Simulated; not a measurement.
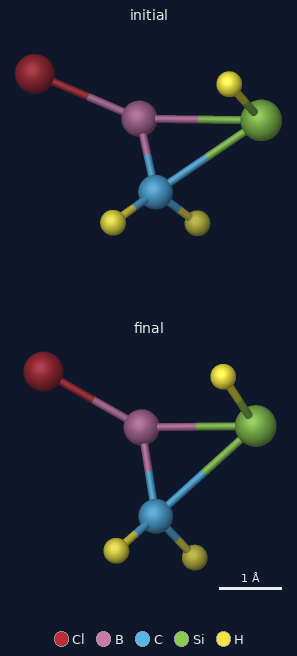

The structure of CH3BClSi (charge −1) before (top) and after (bottom) a relaxation, at one scale.

A ball-and-stick model, seen at a tilt.



Level of theory: RKS PBE-D4/def2-SVPD. Settings: force threshold 0.03 eV/Å; at most 250 steps.

### Describe what moved and what it gained.

Over 7 geometry steps the energy falls by 1.426 eV. Largest force component: 7.6 eV/Å at the start, 0.017 eV/Å at the end. The atom that moves furthest after the best rigid fit is an H atom (0.35 Å). By element the largest moves are H 0.35 Å, Cl 0.31 Å, C 0.19 Å, Si 0.15 Å, B 0.10 Å. Among the contacts that change: B–C 1.306 → 1.501 Å, B–Si 2.092 → 1.959 Å, C–Si 2.082 → 2.200 Å, H–Si 1.494 → 1.561 Å. Among the angles between lasting bonds that change: Si–C–H 78.1° → 93.1°, H–C–H 125.1° → 112.1°, B–C–Si 72.2° → 60.5°. The run took 25 s on 2 threads of Intel Xeon Platinum 8259CL @ 2.50GHz, with other jobs on the host.
